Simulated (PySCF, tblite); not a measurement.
# C5H5SSe radical: geometry, infrared bands and EPR parameters

Wanted: the infrared bands and EPR parameters of C5H5SSe radical (`Cc1[c]cc([SeH])s1`), by calculation.

The runs use tblite 0.8.0 and PySCF 2.14.0, with density-fitted response routines of our own; the level of theory stands in each step. All values are computed, except where a source is named. Atoms count from 0, in the outputs and in this text.

## (1) The starting structure

12 atoms, charge 0, multiplicity 2; geometry from: force field or distance geometry start.

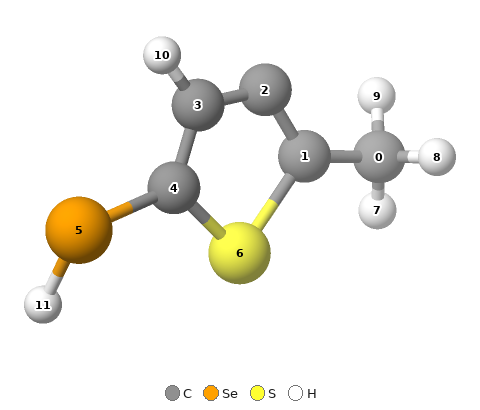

As it starts; carbon grey, selenium orange, sulfur yellow, hydrogen white, atoms numbered; sticks join atoms by distance.

## (2) Geometry optimisation with GFN2-xTB

What the job is given:

```
{"job": {"kind": "relax", "xc": "GFN2-xTB", "basis": "xTB"}, "charge": 0, "multiplicity": 2}
C     -2.384300    -0.137400    -0.342800
C     -0.945100     0.067300    -0.103200
C     -0.333500     0.938300     0.738900
C      0.997500     0.942600     0.784500
C      1.608000     0.014400    -0.007500
Se     3.517500    -0.236800    -0.156600
S      0.483600    -0.911700    -0.919900
H     -2.599200    -1.175700    -0.646700
H     -2.738800     0.592300    -1.086300
H     -2.910300     0.049200     0.648500
H      1.582100     1.610800     1.436100
H      3.723600    -1.754100    -0.371000
```

Launch:

```
$ OMP_NUM_THREADS=1 python probes_run.py task.json out
```

One launch serves the whole session: the jobs run in the order shown.

Output:

```text
step      E/eV     max force
  0    -531.37239    3.867
  1    -531.56431    2.466
  2    -531.66544    0.984
  3    -531.73330    0.707
  4    -531.75689    0.590
  5    -531.76980    0.375
  6    -531.78556    0.392
  7    -531.79783    0.397
  8    -531.81007    0.300
  9    -531.81997    0.257
 10    -531.82928    0.329
 11    -531.83661    0.262
 12    -531.84190    0.201
 13    -531.84528    0.175
 14    -531.84807    0.196
 15    -531.85166    0.236
 16    -531.85640    0.287
 17    -531.86129    0.223
 18    -531.86493    0.170
 19    -531.86715    0.142
 20    -531.86861    0.098
 21    -531.86976    0.094
 22    -531.87057    0.075
 23    -531.87105    0.063
 24    -531.87134    0.044
 25    -531.87157    0.052
 26    -531.87181    0.055
 27    -531.87203    0.042
 28    -531.87219    0.036
 29    -531.87231    0.028
 30    -531.87241    0.034
 31    -531.87255    0.036
 32    -531.87276    0.056
 33    -531.87303    0.061
 34    -531.87330    0.048
 35    -531.87350    0.040
 36    -531.87363    0.030
 37    -531.87374    0.030
 38    -531.87385    0.029
 39    -531.87396    0.028
 40    -531.87409    0.041
 41    -531.87426    0.045
 42    -531.87445    0.041
 43    -531.87462    0.030
 44    -531.87473    0.024
 45    -531.87481    0.024
 46    -531.87492    0.027
 47    -531.87504    0.039
 48    -531.87519    0.038
 49    -531.87534    0.039
 50    -531.87551    0.044
 51    -531.87569    0.036
 52    -531.87585    0.031
 53    -531.87597    0.032
 54    -531.87612    0.036
 55    -531.87637    0.044
 56    -531.87686    0.049
 57    -531.87783    0.071
 58    -531.87902    0.085
 59    -531.87722    0.283
 60    -531.88005    0.074
 61    -531.88045    0.055
 62    -531.88107    0.052
 63    -531.88163    0.077
 64    -531.88213    0.068
 65    -531.88261    0.055
 66    -531.88302    0.049
 67    -531.88378    0.066
 68    -531.88455    0.071
 69    -531.88498    0.087
 70    -531.88494    0.075
 71    -531.88542    0.032
 72    -531.88549    0.030
 73    -531.88563    0.026
 74    -531.88572    0.022
 75    -531.88579    0.019
 76    -531.88583    0.016
 77    -531.88585    0.010
 78    -531.88588    0.010
 79    -531.88592    0.011
 80    -531.88594    0.014
 81    -531.88597    0.016
 82    -531.88602    0.019
 83    -531.88612    0.023
 84    -531.88626    0.029
 85    -531.88641    0.029
 86    -531.88610    0.097
 87    -531.88655    0.012
 88    -531.88658    0.010
 89    -531.88663    0.011
 90    -531.88666    0.012
 91    -531.88676    0.011
 92    -531.88681    0.015
 93    -531.88683    0.013
 94    -531.88686    0.023
 95    -531.88688    0.023
 96    -531.88698    0.028
 97    -531.88705    0.037
 98    -531.88725    0.042
 99    -531.88762    0.081
100    -531.88783    0.135
101    -531.88833    0.059
102    -531.88866    0.040
103    -531.88902    0.044
104    -531.88930    0.072
105    -531.88960    0.045
106    -531.88981    0.018
107    -531.89000    0.030
108    -531.89010    0.016
109    -531.89015    0.018
110    -531.89018    0.013
111    -531.89019    0.011
112    -531.89020    0.006
```

The steps of the relaxation: (not every step is listed)

| step | energy from step 0 (eV) | largest force (eV/Å) |
| --- | --- | --- |
| 0 | 0.0000 | 3.8670 |
| 1 | -0.1919 | 2.4665 |
| 2 | -0.2930 | 0.9842 |
| 3 | -0.3609 | 0.7068 |
| 4 | -0.3845 | 0.5903 |
| 5 | -0.3974 | 0.3748 |
| 6 | -0.4132 | 0.3919 |
| 7 | -0.4254 | 0.3969 |
| 8 | -0.4377 | 0.3004 |
| 17 | -0.4889 | 0.2227 |
| 26 | -0.4994 | 0.0551 |
| 35 | -0.5011 | 0.0403 |
| 44 | -0.5023 | 0.0244 |
| 53 | -0.5036 | 0.0320 |
| 62 | -0.5087 | 0.0522 |
| 71 | -0.5130 | 0.0317 |
| 80 | -0.5136 | 0.0142 |
| 89 | -0.5142 | 0.0114 |
| 98 | -0.5149 | 0.0420 |
| 107 | -0.5176 | 0.0300 |
| 108 | -0.5177 | 0.0158 |
| 109 | -0.5178 | 0.0185 |
| 110 | -0.5178 | 0.0131 |
| 111 | -0.5178 | 0.0108 |
| 112 | -0.5178 | 0.0061 |

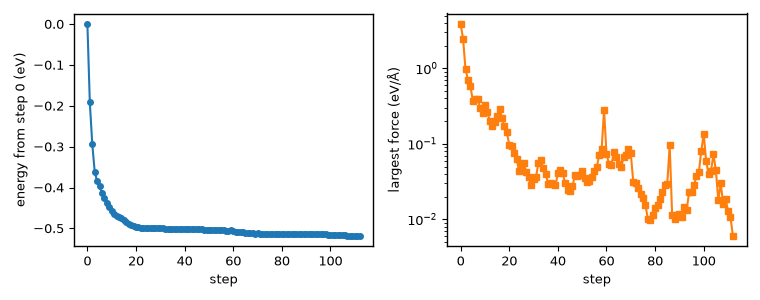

Energy and largest force along the relaxation.

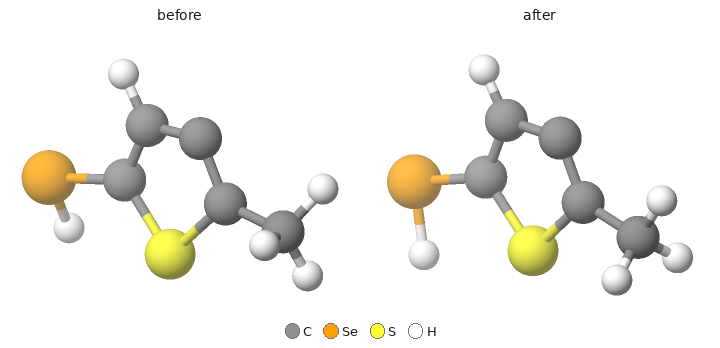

The geometry before (left) and after (right).

Distances of close pairs at the start and the end, largest changes first:

| bond | before (Å) | after (Å) | change (Å) |
| --- | --- | --- | --- |
| C1–S6 | 1.915 | 1.791 | -0.124 |
| Se5–H11 | 1.546 | 1.446 | -0.101 |
| C2–C3 | 1.332 | 1.397 | +0.065 |
| C0–H9 | 1.138 | 1.087 | -0.051 |
| C1–C2 | 1.357 | 1.324 | -0.033 |
| C4–Se5 | 1.932 | 1.903 | -0.029 |
| C4–S6 | 1.719 | 1.747 | +0.028 |
| C3–H10 | 1.101 | 1.074 | -0.027 |

The next job starts from the end point, and lists it.

## (3) Vibrational analysis with GFN2-xTB

What the job is given:

```
{"job": {"kind": "ir", "xc": "GFN2-xTB", "basis": "xTB"}, "charge": 0, "multiplicity": 2}
C     -2.298303    -0.180109    -0.367575
C     -0.889141     0.086553     0.001126
C     -0.311488     0.931384     0.841506
C      1.078374     0.949057     0.979140
C      1.625099     0.012343     0.151738
Se     3.474184    -0.384577    -0.055697
S      0.422639    -0.859711    -0.768019
H     -2.574083    -1.203138    -0.112306
H     -2.445687    -0.048645    -1.439113
H     -2.951615     0.504879     0.166897
H      1.639540     1.593142     1.630063
H      3.231679    -1.401865    -1.053787
```

Output:

```text
mode    cm-1     km/mol
  1      61.2      0.60
  2      76.4     12.25
  3     104.4      3.13
  4     151.8      1.05
  5     221.4      1.00
  6     270.9      0.48
  7     295.2      1.97
  8     373.0      0.35
  9     478.7      0.96
 10     541.3      1.96
 11     588.4      3.40
 12     656.7     21.85
 13     726.2     21.99
 14     765.3     11.64
 15     874.2      6.33
 16     960.1     28.06
 17    1034.8      4.48
 18    1066.3     30.40
 19    1126.5      1.76
 20    1296.4      4.52
 21    1397.6      6.11
 22    1421.4     29.96
 23    1459.2      9.46
 24    1468.9      3.12
 25    1641.5      6.45
 26    2056.5    301.87
 27    3000.2     13.72
 28    3014.9     10.73
 29    3046.5      9.36
 30    3136.2      6.55
```

Hardware: 1 thread of Intel Xeon Platinum 8375C at 2.90GHz, shared host.

Which atoms move in the most intense modes:

| cm⁻¹ | km/mol | atoms |
| --- | --- | --- |
| 76 | 12.2 | H11 84 % |
| 657 | 21.9 | C3 25 %, C2 22 %, H11 21 %, S6 14 % |
| 726 | 22.0 | H11 71 %, C3 16 % |
| 960 | 28.1 | C2 29 %, C0 19 % |
| 1066 | 30.4 | H9 37 %, C1 21 %, C0 18 % |
| 1421 | 30.0 | C4 49 %, C3 45 % |
| 2056 | 301.9 | H11 99 % |
| 3000 | 13.7 | H7 59 %, H8 33 % |

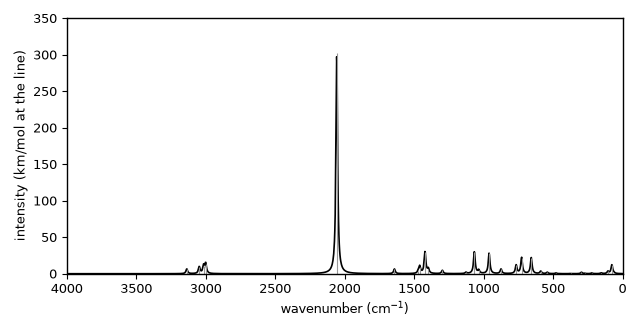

The infrared spectrum from these modes, unscaled. Lines are broadened to a width of 14 cm⁻¹ (Lorentzian).

## (4) g tensor and hyperfine couplings: B3LYP/def2-TZVP-core+pcH-1

Same as in step 3 but for these lines:

```diff
@@ -1,2 +1,2 @@
-{"job": {"kind": "ir", "xc": "GFN2-xTB", "basis": "xTB"}, "charge": 0, "multiplicity": 2}
+{"job": {"kind": "epr", "basis": "pcH-1"}, "charge": 0, "multiplicity": 2}
 C     -2.298303    -0.180109    -0.367575
```

Level: UKS B3LYP, def2-TZVP-core on Se, pcH-1 on C H S, non-relativistic, mean-field spin-orbit, GIAO.

Output:

```text
UKS, coarse grid
  cycle   1  E = -2993.17131088  |g| = 1.47e+00
  cycle   2  E = -2993.12331652  |g| = 6.82e-01
  cycle   3  E = -2993.10828092  |g| = 5.28e-01
  cycle   4  E = -2993.23148607  |g| = 1.66e-01
  cycle   5  E = -2993.24526657  |g| = 3.04e-02
  cycle   6  E = -2993.24557367  |g| = 1.93e-02
  cycle   7  E = -2993.24577574  |g| = 5.84e-03
  cycle   8  E = -2993.24580200  |g| = 2.78e-03
  cycle   9  E = -2993.24581301  |g| = 1.62e-03
  cycle  10  E = -2993.24581967  |g| = 6.27e-04
UKS, final grid
  cycle   1  E = -2993.24588262  |g| = 5.47e-04
  cycle   2  E = -2993.24588281  |g| = 7.15e-04
  cycle   3  E = -2993.24588310  |g| = 1.68e-04
  cycle   4  E = -2993.24588319  |g| = 1.75e-04
  cycle   5  E = -2993.24588325  |g| = 8.63e-05
  cycle   6  E = -2993.24588326  |g| = 3.35e-05
  cycle   7  E = -2993.24588326  |g| = 1.40e-05
E = -2993.24588326 Eh   <S^2> = 0.7578 (exact 0.7500)
g shifts (ppm)      1          2          3
  rmc          -175       -175       -175
  gc             14         19         -2
  oz_so       -1753       2122       5120
  total       -1914       1966       4943
hyperfine (MHz)  atom isotope    a_iso     a_fc   dipolar eigenvalues
    0   13C      19.37      19.37     -1.96     -1.78      3.75
    1   13C      51.74      51.78    -15.06     -2.06     17.13
    2   13C     387.21     387.87    -76.35    -59.94    136.29
    3   13C      43.03      43.12     -9.58     -2.90     12.49
    4   13C      87.12      87.02     -3.16      0.74      2.42
    5  77Se       8.08       7.45     -7.05     -3.50     10.55
    6   33S       5.59       5.44    -13.12    -12.63     25.74
    7    1H      -7.50      -7.50     -1.85     -1.71      3.56
    8    1H      -7.08      -7.07     -1.84     -1.66      3.50
    9    1H      -3.00      -2.99     -3.98     -2.78      6.76
   10    1H      21.37      21.39     -6.08     -4.94     11.02
   11    1H       2.56       2.50     -1.51     -0.26      1.77
```

It took 2.3 min on 1 thread of Intel Xeon Platinum 8375C at 2.90GHz, shared host; peak memory 1.3 GiB.

Principal g values 2.00041, 2.00429, 2.00726; g(iso) = 2.00398, against 2.00232 for a free electron.

Hyperfine couplings; where a row names several nuclei, a(iso) is their mean (it holds for fast rotation or exchange) and the dipolar term the largest among them:

| nuclei | isotope | a(iso) (MHz) | a(iso) (G, at g = 2.0023) | largest dipolar term (MHz) |
| --- | --- | --- | --- | --- |
| C2 | 13C | 387.2 | 138.2 | 136.3 |
| C4 | 13C | 87.1 | 31.1 | -3.2 |
| C1 | 13C | 51.7 | 18.5 | 17.1 |
| C3 | 13C | 43.0 | 15.4 | 12.5 |
| H10 | 1H | 21.4 | 7.6 | 11.0 |
| C0 | 13C | 19.4 | 6.9 | 3.7 |
| Se5 | 77Se | 8.1 | 2.9 | 10.6 |
| H7, H8, H9 | 1H | -5.9 | -2.1 | 6.8 |
| S6 | 33S | 5.6 | 2.0 | 25.7 |
| H11 | 1H | 2.6 | 0.9 | 1.8 |

Mulliken spin populations:

| atom | value (e) |
| --- | --- |
| C0 | 0.02 |
| C1 | -0.12 |
| C2 | 0.97 |
| C3 | -0.04 |
| C4 | 0.04 |
| Se5 | 0.02 |
| S6 | 0.11 |
| H7 | 0.00 |
| H8 | 0.00 |
| H9 | 0.00 |
| H10 | 0.01 |
| H11 | 0.00 |

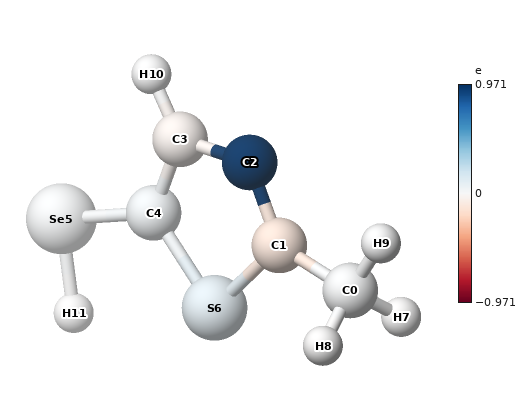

Mulliken spin populations, as colours on the atoms.

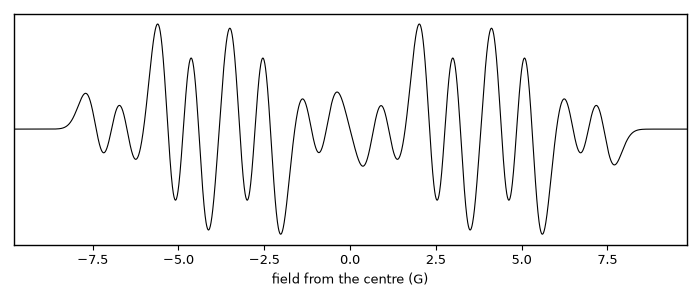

First-order isotropic spectrum (first derivative, main isotopes with spin only, couplings over 0.8 MHz, Gaussian width 0.3 G; couplings of the frozen geometry, rotation of groups not averaged beyond the rows shown).

Orbitals, density, ELF and potential are computed afterwards from the orbital file.

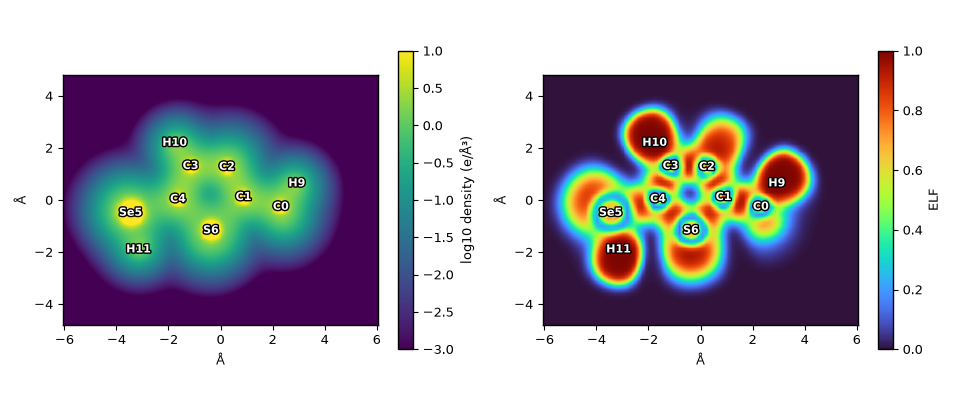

Density (left) and ELF (right) in a plane through or near 10 of the atoms.

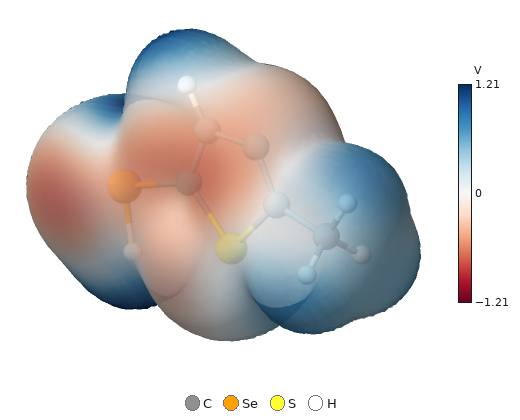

The potential that a unit positive charge feels on the 0.002 e/bohr³ surface, from -0.64 V near Se5 to 1.21 V near H11.

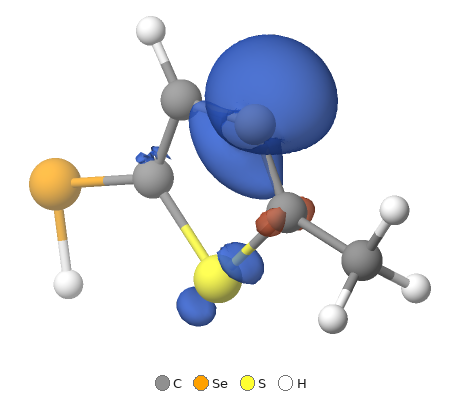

Spin density at ±0.05 e/Å³ (alpha excess blue, beta excess red).

## (5) Results

| quantity | value |
| --- | --- |
| strongest single infrared mode (GFN2-xTB) | 2056 cm⁻¹, 302 km/mol |
| zero-point energy (GFN2-xTB) | 47.6 kcal/mol |
| g(iso) (B3LYP) | 2.00398 |
| ⟨S²⟩ | 0.758 (exact 0.75) |
| largest a(iso) (averaged by class) | 13C on C2, 387.2 MHz |
| potential on the surface of density 0.002 e/bohr³, 1st and 99th percentile | -0.64 V and 1.21 V |

In words: Over 112 steps the energy fell by 0.518 eV; of the close pairs, C1–S6 changed most, 1.915 to 1.791 Å. No mode is imaginary among the 30: a minimum at this level. The strongest single mode, at 2056 cm⁻¹, moves mainly H11. GFN2-xTB is a fitted tight-binding method: band positions and strengths are rough. Its intensities can rank the bands wrongly. C2 carries the largest spin population, 0.97 e. The isotropic g lies 1.7 ppt above the free-electron value. The hyperfine terms hold no scalar relativity, which the heavier nuclei need. The conformer search found further structures of the same energy, which may be mirror or relabelled copies of this one.
